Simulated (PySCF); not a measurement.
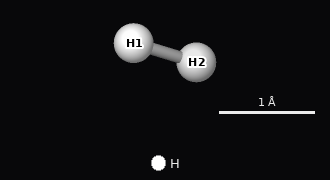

The starting structure (ball-and-stick view, seen at an oblique angle; atoms are numbered from 1 in the order of the input). Bond lengths as drawn: H–H 0.75 Å.

# Geometry relaxation, with input and output: H$_{2}$

- system: H$_{2}$
- method: RKS PBE0-D4/def2-TZVP, density fitting (PySCF 2.14.0)

**Input**
```python
import json, numpy as np
from pyscf import gto, scf, dft, mp, cc
EV, BOHR = 27.211386245988, 0.529177210903
mol = gto.M(atom="""
H 1.773452 0.139083 0.255573
H 1.644623 0.029924 -0.478798
""", basis="def2-tzvp", charge=0, spin=0, max_memory=8670, verbose=0)
def mean_field(mol, dm=None):
    mf = dft.RKS(mol, xc="pbe0").density_fit()
    mf.conv_tol = 1e-9; mf.grids.level = 4
    mf.kernel(dm0=dm)
    if not mf.converged: mf = mf.newton().run(mf.mo_coeff, mf.mo_occ)
    assert mf.converged
    return mf
def d4(mol):
    from pyscf.dispersion.dftd4 import DFTD4Dispersion
    real = gto.M(atom=[(mol.atom_pure_symbol(i), mol.atom_coord(i)) for i in range(2)], unit='B', charge=mol.charge, spin=None, basis='def2-svp', verbose=0)
    r = DFTD4Dispersion(real, xc="pbe0", atm=True).get_dispersion(grad=True); return r["energy"], r["gradient"]
def energy_and_gradient(mol, dm=None):
    mf = mean_field(mol, dm); e, g = d4(mol)
    return mf, (mf.e_tot + e) * EV, (mf.nuc_grad_method().kernel()[:2] + g) * EV / BOHR
out = {}
# rational-function steps on a BFGS-updated Hessian; the first Hessian (eV/A^2) comes from GFN2-xTB
H = np.load("h0.npy"); x = mol.atom_coords(unit="A").ravel(); dm = old = None; trust = 0.2; steps = []
for it in range(90):
    mol.set_geom_(x.reshape(-1, 3), unit="A"); mf, e, g = energy_and_gradient(mol, dm); g = g.ravel(); dm = mf.make_rdm1()
    print(f"relax step {it + 1}: E = {e:.6f} eV, largest force component {abs(g).max():.4f} eV/A", flush=True); steps.append([e, x.reshape(-1, 3).tolist(), (-g).reshape(-1, 3).tolist()])
    if abs(g).max() < 0.008: out['converged'] = True; break
    if old is not None:
        s, z = x - old[0], g - old[1]
        if s @ z > 1e-8: H = H + np.outer(z, z) / (s @ z) - np.outer(H @ s, H @ s) / (s @ H @ s)
        trust = max(0.03, trust / 2) if e > old[2] + 1e-4 else min(0.35, trust * 1.3)
    w, V = np.linalg.eigh(H); w = np.maximum(abs(w), 0.08); f = V.T @ g; M = np.diag(np.append(w, 0.0)); M[-1, :-1] = M[:-1, -1] = f
    dx = V @ (-f / (w - np.linalg.eigvalsh(M)[0])); big = np.linalg.norm(dx.reshape(-1, 3), axis=1).max(); dx *= min(1, trust / big)
    old = (x, g, e); x = x + dx
out.update(energy=e, forces=steps[-1][2], positions=steps[-1][1], steps=steps)
out['s2'] = mf.spin_square()[0]; out['nelec'] = mol.nelec
print(f"Total energy {out['energy']:.6f} eV, <S^2> {out['s2']:.4f}")
json.dump(out, open("out.json", "w"), default=float)
```

Launched with:
```bash
OMP_NUM_THREADS=4 python run.py
```

**What the program printed**
```
relax step 1: E = -31.789801 eV, largest force component 0.2575 eV/A
relax step 2: E = -31.790775 eV, largest force component 0.0408 eV/A
relax step 3: E = -31.790800 eV, largest force component 0.0010 eV/A
```

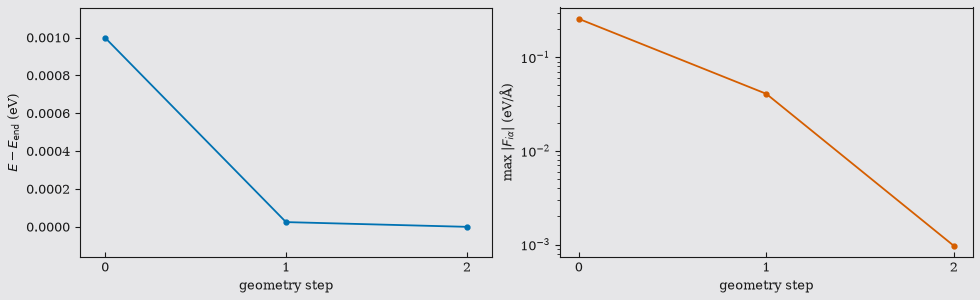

Progress of the relaxation, step by step (the first geometry is step 0 here and step 1 in the log). No atom moves by more than 0.005 Å after the best rigid fit. Among the contacts that change: H1–H2 0.754 → 0.746 Å. After 2 geometry steps the energy has fallen by 0.001 eV. The largest force component goes from 0.26 to 0.00097 eV/Å. (Atoms are counted from 1 in the order of the input.)

```
Total energy -31.790800 eV, <S^2> 0.0000
```

**Trajectory as extended XYZ (Å, eV, eV/Å), 3 frames, from step=1 to step=3**
```
2
Properties=species:S:1:pos:R:3:forces:R:3 step=1 energy=-31.78980
H     1.7735    0.1391    0.2556   -0.0452  -0.0383  -0.2575
H     1.6446    0.0299   -0.4788    0.0452   0.0383   0.2575
2
Properties=species:S:1:pos:R:3:forces:R:3 step=2 energy=-31.79078
H     1.7727    0.1385    0.2514    0.0072   0.0061   0.0408
H     1.6454    0.0306   -0.4746   -0.0072  -0.0061  -0.0408
2
Properties=species:S:1:pos:R:3:forces:R:3 step=3 energy=-31.79080
H     1.7728    0.1385    0.2519   -0.0002  -0.0001  -0.0010
H     1.6453    0.0305   -0.4752    0.0002   0.0001   0.0010
```

**Results in brief**

```tsv
quantity	value
outcome	converged
total energy	−31.7908 eV
largest force (length of the vector) at the end	0.001 eV/Å
hardware	4 threads of Arm Neoverse V2, 23 GiB of memory available, shared host
wall time	0.8 s (CPU time 1.1 s)
peak memory	0.17 GiB
```
